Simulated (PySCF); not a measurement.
# Run report: SiH$_{4}$ (charge +1), single-point calculation

The run: single-point calculation of SiH$_{4}$, charge +1, multiplicity 2. Method and program: UKS PBE-D4/def2-SVP (PySCF 2.14.0).

The geometry comes from this level: PBE0-D4/def2-TZVPP.

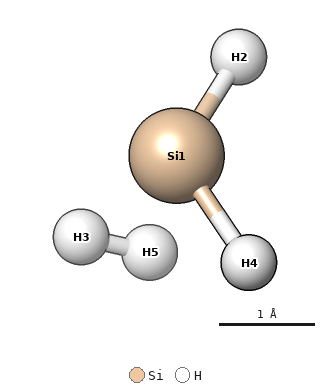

Fig. 1: The structure (ball-and-stick view, seen at a tilt; atoms are numbered from 1 in the order of the input).

### Input file
```python
import json, numpy as np
from pyscf import gto, scf, dft, mp, cc, lib
mol = gto.M(atom="""
Si     0.193841     0.540827     0.165515
H     -0.280832     0.978531    -1.164650
H     -1.110351    -0.621180     0.641818
H      1.401131    -0.297600     0.326017
H     -0.838954    -1.012275    -0.000401
""", basis='def2-SVP', charge=1, spin=1, verbose=3, max_memory=4000)
def mean_field(mol):
    mf = dft.UKS(mol, xc='pbe').density_fit()
    mf.grids.level = 3
    mf.disp = "d4"
    mf.conv_tol = 1e-9; mf.chkfile = None; mf.max_cycle = 100
    return mf
last = {}
def solved(mol):
    mf = mean_field(mol); mf.kernel(last.get('dm'))
    if not mf.converged: mf = mf.newton().run(mf.mo_coeff, mf.mo_occ).undo_soscf()
    for _ in range(2 if mol.verbose or not last else 0):   # follow an internal instability downhill
        mo, _, stable, _ = mf.stability(return_status=True)
        if stable: break
        mf.kernel(mf.make_rdm1(mo, mf.mo_occ))
        if not mf.converged: mf = mf.newton().run(mf.mo_coeff, mf.mo_occ).undo_soscf()
    assert mf.converged
    last['dm'] = mf.make_rdm1()
    return mf
out = {}
def energy(mol, gradient=False):
    mf = out['mf'] = solved(mol)
    e = mf.e_tot
    out.update(e=e, ref=mf.e_tot)
    if not gradient: return e
    return e, mf.nuc_grad_method().kernel()
print('Total energy: %.8f Eh' % energy(mol))
mf = out.pop('mf')
out['s2'] = mf.spin_square()[0]
out['dipole'] = mf.dip_moment(unit='Debye').tolist()
out['x'] = mol.atom_coords(unit='angstrom').tolist()
json.dump(out, open('result.json', 'w'))
```

Command:
```bash
OMP_NUM_THREADS=2 python input.py
```

### Output
```
WARN: HOMO -0.203949857168311 >= LUMO -0.203949857168312
converged SCF energy = -291.220867096705  <S^2> = 0.75161648  2S+1 = 2.0016158
<class 'pyscf.df.df_jk.DFUKS'> wavefunction is stable in the internal stability analysis
Total energy: -291.22086710 Eh
WARN: System has nonzero charge 1; the dipole moment is origin-dependent.
Location of origin: [0. 0. 0.]
Dipole moment(X, Y, Z, Debye): -0.42329,  0.71040,  0.70650
```

### Results in brief

| quantity | value |
| --- | --- |
| outcome | converged |
| total energy | −7924.5235 eV |
| ⟨S²⟩ | 0.752 |
| SCF solution under orbital rotations | stable |
| hardware | 2 threads of Arm Neoverse V2, 24 GiB of memory available, shared host |
| wall time | 8.3 s (CPU time 15 s) |
| peak memory | 1.5 GiB |
